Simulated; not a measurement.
# interstitial H in Na: molecular dynamics

Purpose: to see whether the interstitial stays in its void or moves on. The start is relaxed first. Runs: 190 steps of 3 fs under a Langevin thermostat at 900 K; 260 steps of 0.75 fs under a Langevin thermostat at 1260 K. The host cell (bcc) has 16 atoms; the extra atom is the last.

All numbers below are computed with an electronic-structure code (DFT PBEsol, plane waves, PAW, scalar-relativistic, no spin polarisation).

### 1 The starting structure

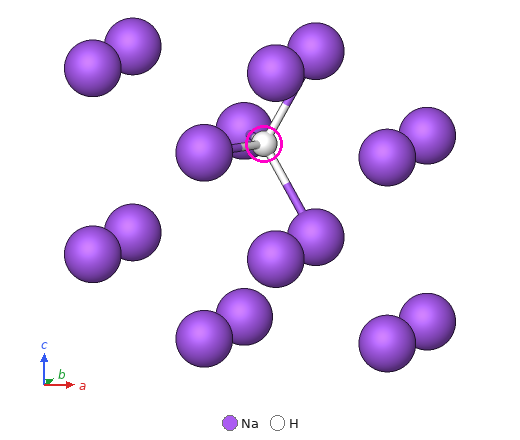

Start, viewed slightly off an axis; sodium purple, hydrogen white. Each atom of the cell is drawn once, at one copy chosen for all pictures, so bonds across the cell's faces may be missing. Ringed: H17.

Its coordinates follow in the input file.

### 2 Relaxing the start

The input, input.yaml:

```yaml
crystal:
  lattice:
    - [8.46, 0.0, 0.0]
    - [0.0, 8.46, 0.0]
    - [0.0, 0.0, 8.46]
  atoms:
    - { symbol: Na, position: [0.0, 0.0, 0.0] }
    - { symbol: Na, position: [0.5, 0.0, 0.0] }
    - { symbol: Na, position: [0.0, 0.5, 0.0] }
    - { symbol: Na, position: [0.0, 0.0, 0.5] }
    - { symbol: Na, position: [0.25, 0.25, 0.25] }
    - { symbol: Na, position: [0.5, 0.5, 0.0] }
    - { symbol: Na, position: [0.5, 0.0, 0.5] }
    - { symbol: Na, position: [0.75, 0.25, 0.25] }
    - { symbol: Na, position: [0.0, 0.5, 0.5] }
    - { symbol: Na, position: [0.25, 0.75, 0.25] }
    - { symbol: Na, position: [0.25, 0.25, 0.75] }
    - { symbol: Na, position: [0.5, 0.5, 0.5] }
    - { symbol: Na, position: [0.75, 0.75, 0.25] }
    - { symbol: Na, position: [0.75, 0.25, 0.75] }
    - { symbol: Na, position: [0.25, 0.75, 0.75] }
    - { symbol: Na, position: [0.75, 0.75, 0.75] }
    - { symbol: H, position: [0.1091769, 0.7499358, -0.0022673] }
basis:
  ecutwfc: 420.0
kpoints:
  mp_grid: { grid: [2, 2, 2] }
hamiltonian:
  xc: pbesol
scf:
  occupations: { method: fermi_dirac, width: 0.15 }
  lower_state_search: "off"
relax:
  f_tol: 0.08
  max_steps: 25
  adjacent_minimum: "off"
```

On the command line:

```bash
dft run input.yaml --threads 2 --pin off --max-ram 5120MiB --backend cpu --events-out ev --progress --plain --runs-dir out
```

Standard output:

```text
Warning: RAYON_NUM_THREADS=2 ignored (pool sized by the plan → 2); use --threads N
band count auto-derived: 93 (N_el = 145.0; filled up to band 73; 90 by the electrons, moments and atoms)
Engine: dft, aarch64-unknown-linux-gnu
Pseudopotentials: kind: paw
Pseudopotential: Na, paw, valence charge 9, recommended cutoff 420 eV (normal), Na.paw
Pseudopotential: H, paw, valence charge 1, recommended cutoff 420 eV (normal), H.paw
Functional definition: PBEsol
  exchange = pbesol_x
  correlation = pbesol_c
Crystal: 17 atoms, lattice volume = 605.496 Å³
Basis set: ecut = 420 eV, 11753 PW (Γ), exchange–correlation on 120×120×120 points (8 copies of the dense FFT grid, shifted against one another)
Bands: 93, of which v1, the nominal top of the filled ones, is band 73 counted from 1 (72 counted from 0)
Symmetry: 1 space group operations
Space group: P1 (ITA 1), of the structure as read, at distance tolerance 8.5e-5 Å
k-points: 8
Non-local potential: Na, projectors of the file, l = 0: 3, l = 1: 2, l = 2: 1
Non-local potential: H, projectors of the file, l = 0: 2, l = 1: 1
PAW form: soft (Blöchl's): semilocal exchange-correlation on the pseudo side does not see the compensation charge
PAW frozen core: Na, regenerated for the run's functional, and the local potential with it (the file was generated under x = pbe(κ = 0.804, μ = 0.2195149727645171), c = pbe(β = 0.06672455060314922))
PAW one-centre angular grid: Na, 110 points (default); XC on 64 Gauss nodes
PAW one-centre angular grid: H, 110 points (default); XC on 64 Gauss nodes
Initial density: superposition of atomic densities (neutral atoms: chi_scale 0, normalization atom), corrected by the library's trained network
Initial wavefunctions: pseudopotential atomic-orbital guess
Functional: x = pbesol(κ = 0.804, μ = 0.12345679012345678), c = pbesol(β = 0.046)
SCF iter   1: F=—  HF=-23629.585449 eV  |F-HF|=—  |Δ(HF+E_count)|=         —  Δρ=3.36e-3  dr2=1.21e-1  ethr=1.77e-3  ⟨swp⟩=10.0  Hψ=3250  notcnv=0
preconditioner: auto → Kerker (q_TF=auto, 2.150 Å⁻¹)  [metal: Δε(μ)=0.137 eV  Ē_g=3.736 eV  σ=0.150 eV  W_gap=0.22  n_scr=92 (ndim 8)  ℏωp=6.2 eV  f_vac=0.000  D(μ)=10.57/eV (n_scr^D=56)]
SCF iter   2: F=—  HF=-23629.554572 eV  |F-HF|=—  |Δ(HF+E_count)|=   3.09e-2  Δρ=1.38e-3  dr2=3.93e-2  ethr=8.37e-5  ⟨swp⟩=2.0  Hψ=875  notcnv=0
SCF iter   3: F=—  HF=-23629.545411 eV  |F-HF|=—  |Δ(HF+E_count)|=   9.16e-3  Δρ=4.18e-4  dr2=5.95e-3  ethr=2.71e-5  ⟨swp⟩=2.0  Hψ=825  notcnv=0
SCF iter   4: F=—  HF=-23629.543920 eV  |F-HF|=—  |Δ(HF+E_count)|=   1.49e-3  Δρ=1.55e-4  dr2=2.23e-4  ethr=4.10e-6  ⟨swp⟩=2.0  Hψ=811  notcnv=0
SCF iter   5: F=—  HF=-23629.543949 eV  |F-HF|=—  |Δ(HF+E_count)|=   2.92e-5  Δρ=1.44e-4  dr2=7.00e-5  ethr=1.54e-7  ⟨swp⟩=2.0  Hψ=1380  notcnv=0
SCF iter   6: F=-23629.543892 eV  HF=-23629.543897 eV  |F-HF|=5.23e-6  |Δ(HF+E_count)|=   5.13e-5  Δρ=2.96e-5  dr2=1.57e-5  ethr=4.82e-8  ⟨swp⟩=3.9  Hψ=1995  notcnv=0
SCF 1 converged in 6 iterations: F = -23629.543892 eV  dr2 = 1.57e-5
relax step   1: F+E_penalty+E_count = -23629.54389226 eV  Δ(F+E_penalty+E_count) = +0.000e0 eV  max|allowed force component| = 1.358e-1 eV/Å  Δτ_max = 0.0000 Å  (6 SCF iters, dr2 threshold 1.00e-4 eV, accepted)
Initial density: handed on by an earlier stage of this run
Initial wavefunctions: those handed on with the density
iter 1 solved again at ethr=1.50e-6 eV; its pass at ethr=3.10e-3 eV (dr2=2.18e-3 eV) is discarded
SCF iter   1: F=—  HF=-23629.561666 eV  |F-HF|=—  |Δ(HF+E_count)|=         —  Δρ=4.33e-4  dr2=2.25e-3  ethr=1.50e-6  ⟨swp⟩=2.5  Hψ=2200  notcnv=0
preconditioner: auto → Kerker (q_TF=auto, 2.150 Å⁻¹)  [metal: Δε(μ)=0.171 eV  Ē_g=3.782 eV  σ=0.150 eV  W_gap=0.27  n_scr=92 (ndim 8)  ℏωp=6.2 eV  f_vac=0.000  D(μ)=10.72/eV (n_scr^D=56)]
SCF iter   2: F=—  HF=-23629.561385 eV  |F-HF|=—  |Δ(HF+E_count)|=   2.81e-4  Δρ=2.14e-4  dr2=8.52e-4  ethr=1.50e-6  ⟨swp⟩=2.0  Hψ=785  notcnv=0
SCF iter   3: F=—  HF=-23629.561265 eV  |F-HF|=—  |Δ(HF+E_count)|=   1.20e-4  Δρ=4.93e-5  dr2=7.99e-5  ethr=5.88e-7  ⟨swp⟩=2.0  Hψ=798  notcnv=0
SCF iter   4: F=—  HF=-23629.560642 eV  |F-HF|=—  |Δ(HF+E_count)|=   6.23e-4  Δρ=1.26e-5  dr2=1.50e-6  ethr=5.51e-8  ⟨swp⟩=2.0  Hψ=828  notcnv=0
SCF iter   5: F=—  HF=-23629.560642 eV  |F-HF|=—  |Δ(HF+E_count)|=   6.15e-9  Δρ=5.36e-6  dr2=3.30e-7  ethr=1.03e-9  ⟨swp⟩=2.0  Hψ=1270  notcnv=0
SCF iter   6: F=-23629.560642 eV  HF=-23629.560642 eV  |F-HF|=3.36e-8  |Δ(HF+E_count)|=   7.54e-8  Δρ=2.04e-6  dr2=5.78e-8  ethr=6.90e-11  ⟨swp⟩=4.0  Hψ=2096  notcnv=0
SCF 2 converged in 6 iterations: F = -23629.560642 eV  dr2 = 5.78e-8
relax step   2: F+E_penalty+E_count = -23629.56064188 eV  Δ(F+E_penalty+E_count) = -1.675e-2 eV  max|allowed force component| = 1.008e-1 eV/Å  Δτ_max = 0.0408 Å  (6 SCF iters, accepted)
SCF iter   1: F=—  HF=-23629.578856 eV  |F-HF|=—  |Δ(HF+E_count)|=         —  Δρ=1.16e-3  dr2=1.40e-2  ethr=1.02e-4  ⟨swp⟩=5.4  Hψ=1568  notcnv=0
preconditioner: auto → Kerker (q_TF=auto, 2.150 Å⁻¹)  [metal: Δε(μ)=0.159 eV  Ē_g=3.803 eV  σ=0.150 eV  W_gap=0.25  n_scr=92 (ndim 8)  ℏωp=6.2 eV  f_vac=0.000  D(μ)=10.78/eV (n_scr^D=56)]
SCF iter   2: F=—  HF=-23629.577126 eV  |F-HF|=—  |Δ(HF+E_count)|=   1.73e-3  Δρ=5.71e-4  dr2=5.28e-3  ethr=9.63e-6  ⟨swp⟩=2.0  Hψ=889  notcnv=0
SCF iter   3: F=—  HF=-23629.576251 eV  |F-HF|=—  |Δ(HF+E_count)|=   8.76e-4  Δρ=1.22e-4  dr2=4.88e-4  ethr=3.64e-6  ⟨swp⟩=2.0  Hψ=798  notcnv=0
SCF iter   4: F=—  HF=-23629.576180 eV  |F-HF|=—  |Δ(HF+E_count)|=   7.06e-5  Δρ=3.96e-5  dr2=4.99e-5  ethr=3.37e-7  ⟨swp⟩=2.0  Hψ=819  notcnv=0
SCF iter   5: F=—  HF=-23629.575773 eV  |F-HF|=—  |Δ(HF+E_count)|=   4.07e-4  Δρ=1.98e-5  dr2=3.59e-6  ethr=3.44e-8  ⟨swp⟩=2.0  Hψ=946  notcnv=0
SCF iter   6: F=—  HF=-23629.575772 eV  |F-HF|=—  |Δ(HF+E_count)|=   8.05e-7  Δρ=7.28e-6  dr2=9.39e-7  ethr=2.47e-9  ⟨swp⟩=2.0  Hψ=1226  notcnv=0
SCF iter   7: F=-23629.575772 eV  HF=-23629.575772 eV  |F-HF|=3.82e-8  |Δ(HF+E_count)|=   1.82e-7  Δρ=1.91e-6  dr2=7.29e-8  ethr=6.90e-11  ⟨swp⟩=3.0  Hψ=2612  notcnv=0
SCF 3 converged in 7 iterations: F = -23629.575772 eV  dr2 = 7.29e-8
relax step   3: F+E_penalty+E_count = -23629.57577187 eV  Δ(F+E_penalty+E_count) = -1.513e-2 eV  max|allowed force component| = 2.970e-2 eV/Å  Δτ_max = 0.1115 Å  (7 SCF iters, accepted)
SCF converged after 7 iterations
Free energy (F): -23629.575772 eV
Harris-Foulkes:  -23629.575772 eV  (|F-HF|=3.82e-8)
Internal energy: -23628.829244 eV  (E = F + TS)
E sigma→0 (E₀):  -23629.202508 eV
Entropy (-TS):   -0.746528 eV (-43.913 meV/atom)
Fermi energy:    1.502904 eV
--- Per-component energies (eV) ---
  E_band       = -3854.622569
  E_kinetic    = 1935.418515
  E_local      = -23200.710825  (includes V_loc(G=0)·N_el)
  E_nonlocal   = 1854.864489
  E_hartree    = 8485.304777
  E_xc         = -610.607495
  E_vxc        = -789.301966  (∫ρ·V_xc dr)
  E_paw        = -4055.593509  (= ΣΔE_a)
  E_vpaw       = -625.499732  (= ΣTr[D̂ρ^β])
  E_aug_tail   = -0.001559  (compensation charges beyond the density's cutoff)
  E_ewald      = -8038.378736
  E_core_change = 0.875100  (= ΣΔE_core)
  E_smearing   = -0.746528  (= −TS)
  E_closure    = 0.000000  (closes the sum)
  Σ components = -23629.575772   (vs F -23629.575772, Δ=0.00e0)
--- Forces (eV/Å), atoms counted from 1 ---
  atom   1  Na    -0.02674993     0.01171727    -0.00112320
  atom   2  Na     0.00969599     0.00832672    -0.00015128
  atom   3  Na    -0.02658045    -0.01143109    -0.00112584
  atom   4  Na     0.00785821    -0.00893290     0.00044254
  atom   5  Na    -0.00294701     0.00002032    -0.00785286
  atom   6  Na     0.00971804    -0.00835443    -0.00014801
  atom   7  Na    -0.00897166    -0.00418392    -0.00001813
  atom   8  Na     0.00502013     0.00000257     0.00526423
  atom   9  Na     0.00786290     0.00893491     0.00044121
  atom  10  Na     0.02643652    -0.00001976     0.02969805
  atom  11  Na    -0.00321425     0.00002188     0.00813322
  atom  12  Na    -0.00897552     0.00419077    -0.00001545
  atom  13  Na    -0.00634469    -0.00000399     0.00341468
  atom  14  Na     0.00517172    -0.00000062    -0.00508297
  atom  15  Na     0.02265998    -0.00001839    -0.02605708
  atom  16  Na    -0.00725541    -0.00000725    -0.00466505
  atom  17  H     -0.00335651    -0.00026171    -0.00114240
  max |Σ_I F_I| component: 2.81e-5 eV/Å
--- Relaxed structure (3 steps of the walk, 3 accepted, 0 SCFs on fresh bases) ---
  F+E_penalty+E_count = -23629.57577187 eV   max|allowed force component| = 2.970e-2 eV/Å
  atoms:
    - { symbol: Na, position: [0.005302202434820207, -0.006075595977801652, 4.195135532220492e-5] }
    - { symbol: Na, position: [0.506796605951243, 0.0019573341191465527, -9.625862584226427e-5] }
    - { symbol: Na, position: [0.005294229338627431, 0.5060583717858005, 4.238711965575263e-5] }
    - { symbol: Na, position: [-0.0010494576818245783, -0.001509123258739222, 0.4997440836894809] }
    - { symbol: Na, position: [0.2518114149366758, 0.2499923321955816, 0.24888682853423097] }
    - { symbol: Na, position: [0.5067895652204549, 0.49803872778466474, -9.691502561202233e-5] }
    - { symbol: Na, position: [0.4947293271842699, -0.0011609809326792182, 0.4998777820362667] }
    - { symbol: Na, position: [0.7534598096085113, 0.24999487169783352, 0.2512749649902949] }
    - { symbol: Na, position: [-0.0010478592784657589, 0.5015005698152493, 0.4997443444707297] }
    - { symbol: Na, position: [0.24101942004386254, 0.7499994927589825, 0.23443947111184243] }
    - { symbol: Na, position: [0.25173794389718246, 0.249992054763527, 0.7508420757367757] }
    - { symbol: Na, position: [0.49472793663029374, 0.5011510500835339, 0.49987729925349034] }
    - { symbol: Na, position: [0.7452222038061258, 0.7499958659441863, 0.2502534372495951] }
    - { symbol: Na, position: [0.7535397666542921, 0.24999542509117992, 0.7484572245099057] }
    - { symbol: Na, position: [0.24140514713191422, 0.7499992586879218, 0.7649266281661141] }
    - { symbol: Na, position: [0.7455836509678602, 0.7499965481458979, 0.7498187170851071] }
    - { symbol: H, position: [0.11385499315415706, 0.7500095972957148, -0.00030132165735688926] }
```

It took 25 s on 2 threads of Arm Neoverse V1, shared host; peak memory 0.98 GiB.

Relaxation path:

| step | energy from step 1 (eV/cell) | largest force component (eV/Å) |
| --- | --- | --- |
| 1 | 0.0000 | 0.1358 |
| 2 | -0.0167 | 0.1008 |
| 3 | -0.0319 | 0.0297 |

Step 1 is the start.

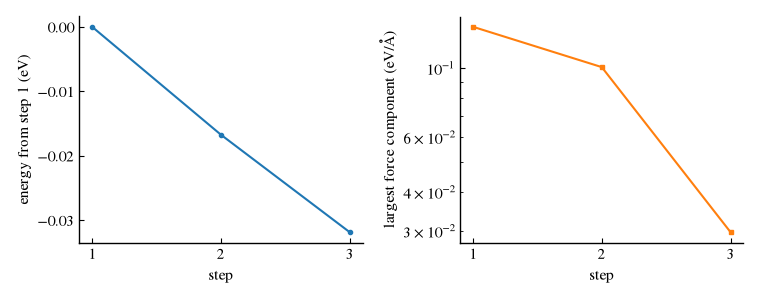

Energy and largest force along the relaxation.

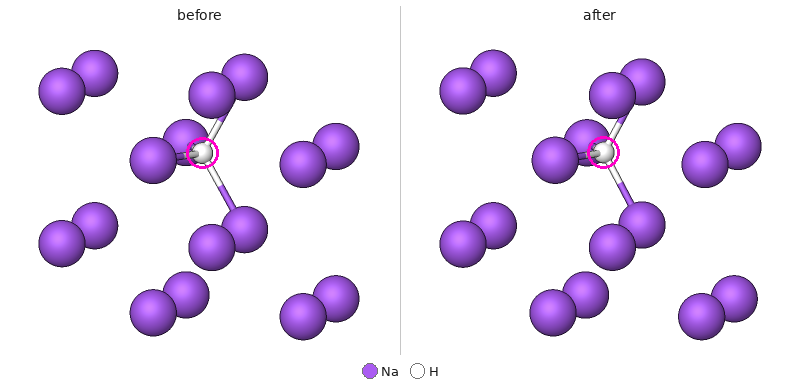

Before and after, at one scale. Each atom of the cell is drawn once, at one copy chosen for all pictures, so bonds across the cell's faces may be missing.

Largest move: Na10, 0.15 Å.

### 3 Run 1

190 steps of 3 fs under a Langevin thermostat at 900 K, from the relaxed start.

The input, input.yaml:

```yaml
crystal:
  lattice:
    - [8.46, 0.0, 0.0]
    - [0.0, 8.46, 0.0]
    - [0.0, 0.0, 8.46]
  atoms:
    - { symbol: Na, position: [0.0053022, -0.0060756, 4.195e-05] }
    - { symbol: Na, position: [0.50679661, 0.00195733, -9.626e-05] }
    - { symbol: Na, position: [0.00529423, 0.50605837, 4.239e-05] }
    - { symbol: Na, position: [-0.00104946, -0.00150912, 0.49974408] }
    - { symbol: Na, position: [0.25181141, 0.24999233, 0.24888683] }
    - { symbol: Na, position: [0.50678957, 0.49803873, -9.692e-05] }
    - { symbol: Na, position: [0.49472933, -0.00116098, 0.49987778] }
    - { symbol: Na, position: [0.75345981, 0.24999487, 0.25127496] }
    - { symbol: Na, position: [-0.00104786, 0.50150057, 0.49974434] }
    - { symbol: Na, position: [0.24101942, 0.74999949, 0.23443947] }
    - { symbol: Na, position: [0.25173794, 0.24999205, 0.75084208] }
    - { symbol: Na, position: [0.49472794, 0.50115105, 0.4998773] }
    - { symbol: Na, position: [0.7452222, 0.74999587, 0.25025344] }
    - { symbol: Na, position: [0.75353977, 0.24999543, 0.74845722] }
    - { symbol: Na, position: [0.24140515, 0.74999926, 0.76492663] }
    - { symbol: Na, position: [0.74558365, 0.74999655, 0.74981872] }
    - { symbol: H, position: [0.11385499, 0.7500096, -0.00030132] }
basis:
  ecutwfc: 420.0
kpoints:
  mp_grid: { grid: [2, 2, 2] }
hamiltonian:
  xc: pbesol
scf:
  occupations: { method: fermi_dirac, width: 0.15 }
  lower_state_search: "off"
  max_iter: 82
md:
  timestep: 3.0
  n_steps: 190
  ensemble: nvt_langevin
  temperature: 900.0
  initial_velocities: maxwell_boltzmann
  seed: 557926
  friction: 0.02
```

On the command line:

```bash
dft run input.yaml --threads 2 --pin off --max-ram 5120MiB --backend cpu --events-out ev --progress --plain --runs-dir out
```

Standard output, cut to the lines that bear on the results:

```text
Warning: md: disabling space-group detection — thermal motion breaks the input geometry's symmetry, so no spatial operation reduces the k-mesh or symmetrises the density; time reversal is kept, so that k and −k are solved as one point where they differ and the mesh holds both, and exact [...]
Warning: RAYON_NUM_THREADS=2 ignored (pool sized by the plan → 2); use --threads N
band count auto-derived: 93 (N_el = 145.0; filled up to band 73; 90 by the electrons, moments and atoms)
[...]
[... 2 set-up lines as earlier in the session ...]
[...]
md step     9: t =    27.00 fs  T =   736.8 K  F+E_penalty+E_count = -23629.20404546 eV  E_kin = 1.619003 eV  (7 SCF iters)
[...]
md step    18: t =    54.00 fs  T =  1031.4 K  F+E_penalty+E_count = -23628.48893905 eV  E_kin = 2.266316 eV  (8 SCF iters)
[...]
md step    27: t =    81.00 fs  T =   589.5 K  F+E_penalty+E_count = -23627.85258887 eV  E_kin = 1.295284 eV  (7 SCF iters)
[...]
md step    36: t =   108.00 fs  T =   750.0 K  F+E_penalty+E_count = -23627.71904271 eV  E_kin = 1.648103 eV  (8 SCF iters)
md step    37: t =   111.00 fs  T =   698.5 K  F+E_penalty+E_count = -23627.65000854 eV  E_kin = 1.534904 eV  (8 SCF iters)
```

(Part 1 of 3 ends here.)
